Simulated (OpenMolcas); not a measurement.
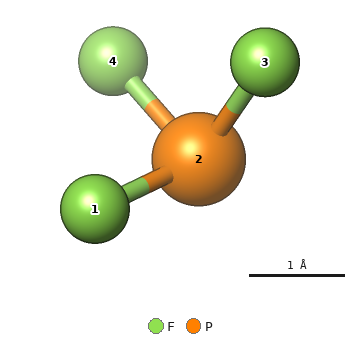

The input geometry (ball-and-stick view, seen at a tilt; atoms are numbered from 1 in the order of the input). Bond lengths as drawn: F–P 1.57 Å.

**Run report: PF₃, excited-state calculation (part 1 of 3)**

The run: excited-state calculation of PF₃, SMILES FP(F)F. Method and program: NEVPT2/ANO-RCC-VDZ, DKH2 (OpenMolcas 26.06).

The geometry comes from this level: PBE0-D4/def2-TZVP.

## Output
```
--- Start Module: gateway ---

                                              &GATEWAY

                       available to each process: 1.9 GB of memory, 1 thread

++    Symmetry information:
      ---------------------

                    Character Table for C1

                             E
                    a        1  x, y, xy, Rz, z, xz, Ry, yz, Rx, I
--

++    Basis set information:
      ----------------------

      Basis set label: F.ANO-RCC...3S2P.

      Electronic valence basis set:
      ------------------
      Associated Effective Charge   9.000000 au
      Associated Actual Charge      9.000000 au
      Nuclear Model: Point charge

      Shell  nPrim  nBasis  Cartesian Spherical Contaminant
         s      14       3        X
         p       9       2        X

      Basis set label: P.ANO-RCC...4S3P.

      Electronic valence basis set:
      ------------------
      Associated Effective Charge  15.000000 au
      Associated Actual Charge     15.000000 au
      Nuclear Model: Point charge

      Shell  nPrim  nBasis  Cartesian Spherical Contaminant
         s      17       4        X
         p      12       3        X

      Basis set label: F.ANO-RCC...3S2P.

      Electronic valence basis set:
      ------------------
      Associated Effective Charge   9.000000 au
      Associated Actual Charge      9.000000 au
      Nuclear Model: Point charge

      Shell  nPrim  nBasis  Cartesian Spherical Contaminant
         s      14       3        X
         p       9       2        X
--

++    Molecular structure info:
      -------------------------

                    ************************************************
                    **** Cartesian Coordinates / bohr, angstrom ****
                    ************************************************

     Center  Label                x              y              z                     x              y              z
        1      F1               1.576787      -1.253266       1.652565              0.834400      -0.663200       0.874500
        2      P2              -0.562194       0.594508       0.741340             -0.297500       0.314600       0.392300
        3      F3              -2.006700      -1.316194      -1.014594             -1.061900      -0.696500      -0.536900
        4      F4               0.992106       1.975142      -1.379500              0.525000       1.045200      -0.730000

                    ***************************************
                    *    InterNuclear Distances / bohr    *
                    ***************************************

               1 F1            2 P2            3 F3            4 F4
    1 F1       0.000000
    2 P2       2.969822        0.000000
    3 F3       4.467559        2.969964        0.000000
    4 F4       4.467426        2.969841        4.467537        0.000000

                    *******************************************
                    *    InterNuclear Distances / angstrom    *
                    *******************************************

               1 F1            2 P2            3 F3            4 F4
    1 F1       0.000000
    2 P2       1.571562        0.000000
    3 F3       2.364130        1.571637        0.000000
    4 F4       2.364060        1.571572        2.364119        0.000000

                    **************************************
                    *    Valence Bond Angles / degree    *
                    **************************************
                          Atom centers                 Phi
                      1 F1       2 P2       3 F3        97.55
                      1 F1       2 P2       4 F4        97.55
                      3 F3       2 P2       4 F4        97.55
--

            Nuclear Potential Energy            190.76209246 au

--- Stop Module: gateway /rc=_RC_ALL_IS_WELL_ ---

--- Start Module: seward ---

                                              &SEWARD

                       available to each process: 1.9 GB of memory, 1 thread

               SEWARD will generate:
                  Multipole Moment integrals up to order  2
                  Kinetic Energy integrals
                  Nuclear Attraction integrals (point charge)
                  One-Electron Hamiltonian integrals
                  Velocity integrals
                  Relativistic Douglas-Kroll-Hess integrals:
                    - Parametrization         : EXP
                    - DKH order of Hamiltonian: 2
                    - DKH order of Properties : 0
                         - multipole moment operators
                         - electric potential operators
                         - contact operators
                  Orbital angular momentum around ( -0.0765   0.0810   0.1009 )
                  Velocity quadrupole around ( -0.0765   0.0810   0.1009 )
                  Atomic mean-field integrals
                  RI decomposed two-electron repulsion integrals stored Cholesky style
                   - acCD auxiliary basis
                   - CD Threshold:   1.00E-04

                   Integrals are discarded if absolute value <: 1.00E-14
                   Integral cutoff threshold is set to       <: 1.00E-16

            Nuclear Potential Energy            190.76209246 au

      Basis set specifications :
      Symmetry species         a
      Basis functions           40

--- Stop Module: seward /rc=_RC_ALL_IS_WELL_ ---
--- Module seward spent 1 second ---

--- Start Module: rasscf ---

                                              &RASSCF

                       available to each process: 1.9 GB of memory, 1 thread

      Header of the ONEINT file:
      --------------------------

      OrdInt status: non-squared

      Cartesian coordinates in angstrom:
      -----------------------------------------------------
      No.  Label        X            Y            Z
      -----------------------------------------------------
       1   F1         0.83440000  -0.66320000   0.87450000
       2   P2        -0.29750000   0.31460000   0.39230000
       3   F3        -1.06190000  -0.69650000  -0.53690000
       4   F4         0.52500000   1.04520000  -0.73000000
      -----------------------------------------------------
      Nuclear repulsion energy =  190.76209246

++    Wave function specifications:
      -----------------------------

      Number of closed shell electrons          38
      Number of electrons in active shells       4
      Max number of holes in RAS1 space          0
      Max nr of electrons in RAS3 space          0
      Number of inactive orbitals               19
      Number of active orbitals                  4
      Number of secondary orbitals              17
      Spin quantum number                      0.0
      State symmetry                             1
--

++    Orbital specifications:
      -----------------------

      Symmetry species                           1
                                                 a
      Frozen orbitals                            0
      Inactive orbitals                         19
      Active orbitals                            4
      RAS1 orbitals                              0
      RAS2 orbitals                              4
      RAS3 orbitals                              0
      Secondary orbitals                        17
      Deleted orbitals                           0
      Number of basis functions                 40
--

++    CI expansion specifications:
      ----------------------------

      Number of CSFs                            20
      Number of spin combinations               21
      Number of determinants                    36
      Number of root(s) required                 3
      Root chosen for geometry opt.              3
      CI roots used                              1     2     3
      weights                                0.333 0.333 0.333
      highest root included in the CI            3
      max. size of the explicit Hamiltonian     20
--

++    Optimization specifications:
      ----------------------------

      RASSCF algorithm: LK RI/DF
      Maximum number of macro iterations       200
      Maximum number of SX iterations          100
      Threshold for RASSCF energy            1.000E-08
      Threshold for max MO rotation          1.000E-01
      Threshold for max BLB element          1.000E-04
      Level shift parameter                  5.000E-01
      Make Quasi-Newton update
--

      The MO-coefficients are taken from the file:
      step2.RasOrb
      Title: RASSCF average (pseudo-natural) orbitals

      Total molecular charge    0.00

      ************************************************************************************************************************
      *                                            Wave function control section                                             *
      ************************************************************************************************************************

                                         RASSCF iterations: Energy and convergence statistics
                                         ----------------------------------------------------

          iter iter root      energy       change     param      element    value   shift minimum  type update hh:mm:ss
 Nr of preliminary CI iterations:   1
        1   1    3    0  -639.89671543    0.00E+00  -6.32E-06   17  22 1  3.46E-06   0.21   0.00    SX    NO    0:00:00
        2   1    2    0  -639.89671543   -9.25E-11  -6.37E-06   15  28 1  1.54E-06   0.21   0.00    SX    NO    0:00:00
        3   1    2    0  -639.89671543   -2.43E-11  -6.17E-06   15  21 1  1.17E-06   0.21   0.00    SX    NO    0:00:00
        4   1    2    0  -639.89671543   -1.06E-11  -6.00E-06   15  21 1  7.15E-07   0.21   0.00    SX    NO    0:00:00
      Convergence after  4 iterations
        5   1    2    0  -639.89671543   -3.30E-12  -6.00E-06   15  21 1  5.40E-07   0.21   0.00    SX    NO    0:00:00

      ************************************************************************************************************************
                                                      Wave function printout:
                       occupation of active orbitals, and spin coupling of open shells (u,d: Spin up or down)
      ************************************************************************************************************************

      Note: transformation to natural orbitals
      has been made, which may change the order of the CSFs.

      printout of CI-coefficients larger than  0.05 for root  1
      energy=    -640.140576
      conf/sym  1111     Coeff  Weight
             1  2200  -0.99541 0.99085
             6  2020   0.06089 0.00371
             8  2002   0.06089 0.00371

      printout of CI-coefficients larger than  0.05 for root  2
      energy=    -639.774790
      conf/sym  1111     Coeff  Weight
             2  2ud0   0.97766 0.95582
             3  2u0d  -0.17791 0.03165
             5  u20d   0.10385 0.01079

      printout of CI-coefficients larger than  0.05 for root  3
      energy=    -639.774780
      conf/sym  1111     Coeff  Weight
             2  2ud0   0.17791 0.03165
             3  2u0d   0.97768 0.95585
             4  u2d0  -0.10374 0.01076

      Natural orbitals and occupation numbers for root  1
      sym 1:   1.997975   1.983707   0.009159   0.009159

      Natural orbitals and occupation numbers for root  2
      sym 1:   1.987622   1.016176   0.983670   0.012533

      Natural orbitals and occupation numbers for root  3
      sym 1:   1.987655   1.013115   0.012420   0.986811

      ************************************************************************************************************************
      *                                                    Final results                                                     *
      ************************************************************************************************************************

++    Final optimization conditions:
      ------------------------------

      Average CI energy                            -639.89671543
      RASSCF energy for state  3                   -639.77477980
      Super-CI energy                                -0.00000000
      RASSCF energy change                           -0.00000000
      Max change in MO coefficients              -4.627E-06
      Max non-diagonal density matrix element    -5.998E-06
      Maximum BLB matrix element                  5.402E-07
      (orbital pair  15,  21 in symmetry   1)
      Norm of electronic gradient            6.803E-02
--

      Final state energy(ies):
      ------------------------

::    RASSCF root number  1 Total energy:   -640.14057645
::    RASSCF root number  2 Total energy:   -639.77479003
::    RASSCF root number  3 Total energy:   -639.77477980
      Von Neumann Entropy (Root   1) =  0.08434

      Mulliken population analysis for root number:  1
      -----------------------------------------------

++    Molecular charges:
      ------------------

      Mulliken charges per centre
      ---------------------------

                F1      P2      F3      F4
      Total    9.4895 13.5314  9.4895  9.4895

      N-E     -0.4895  1.4686 -0.4895 -0.4895

      Total electronic charge=   42.000000

      Total            charge=   -0.000000
--

      Expectation values of various properties for root number:  1
      -----------------------------------------------------------

++    Molecular properties:
      ---------------------

      Charge (e):
                      =   -0.0000
      Dipole Moment (debye):
      Origin of the operator (angstrom)=   -0.0405    0.0428    0.0534
                   X= -1.2793E+00               Y=  1.3531E+00               Z=  1.6875E+00           Total=  2.5129E+00
      Quadrupole Moment (debye*angstrom):
      Origin of the operator (angstrom)=   -0.0405    0.0428    0.0534
                  XX= -3.0696E+01              XY= -8.6674E-01              XZ= -1.0808E+00              YY= -3.0599E+01
                  YZ=  1.1426E+00              ZZ= -3.0090E+01
      In traceless form (debye*angstrom)
                  XX= -3.5148E-01              XY= -1.3001E+00              XZ= -1.6213E+00              YY= -2.0588E-01
                  YZ=  1.7140E+00              ZZ=  5.5735E-01
--

      LoProp population analysis for root number:  1
      -----------------------------------------------

++    LoProp analysis:
      ----------------

++    Static properties:
      ------------------

      LoProp Charges per center

                   F1       P2       F3       F4
      Nuclear      9.0000  15.0000   9.0000   9.0000
      Electronic  -9.4596 -13.6212  -9.4596  -9.4596

      Total       -0.4596   1.3788  -0.4596  -0.4596
--

      Natural Bond Order analysis for root number:  1

++    Natural Bond Order analysis
      ---------------------------
      Based on LoProp computed density
      -------------------------------------------------------------------------------------
      Atom A       Atom B       Bond Order
      -------------------------------------------------------------------------------------
      NBO located      1.000 non-bonded electrons on atom F1
      NBO located      0.990 non-bonded electrons on atom F1
      NBO located      1.019 non-bonded electrons on atom F1
      NBO located      0.991 non-bonded electrons on atom P2
      NBO located      1.000 non-bonded electrons on atom P2
      NBO located      0.998 non-bonded electrons on atom P2
      NBO located      0.998 non-bonded electrons on atom P2
      NBO located      0.998 non-bonded electrons on atom P2
      NBO located      1.000 non-bonded electrons on atom F3
      NBO located      0.991 non-bonded electrons on atom F3
      NBO located      1.000 non-bonded electrons on atom F4
      NBO located      0.991 non-bonded electrons on atom F4
      The remaining    9.024 electrons are to be considered as diffuse
--

--

      Von Neumann Entropy (Root   2) =  1.05460

      Mulliken population analysis for root number:  2
      -----------------------------------------------

++    Molecular charges:
      ------------------

      Mulliken charges per centre
      ---------------------------

                F1      P2      F3      F4
      Total    9.4007 13.7914  9.4054  9.4025

      N-E     -0.4007  1.2086 -0.4054 -0.4025

      Total electronic charge=   42.000000

      Total            charge=   -0.000000
--

      Expectation values of various properties for root number:  2
      -----------------------------------------------------------

++    Molecular properties:
      ---------------------
```

The OpenMolcas run behind this (4 atoms in its input) took 4.5 s on one thread of Intel Xeon Platinum 8259CL (Skylake/Cascade Lake). Command: `pymolcas step13.input > step13.log`. The host was shared with other jobs, which can slow a run.
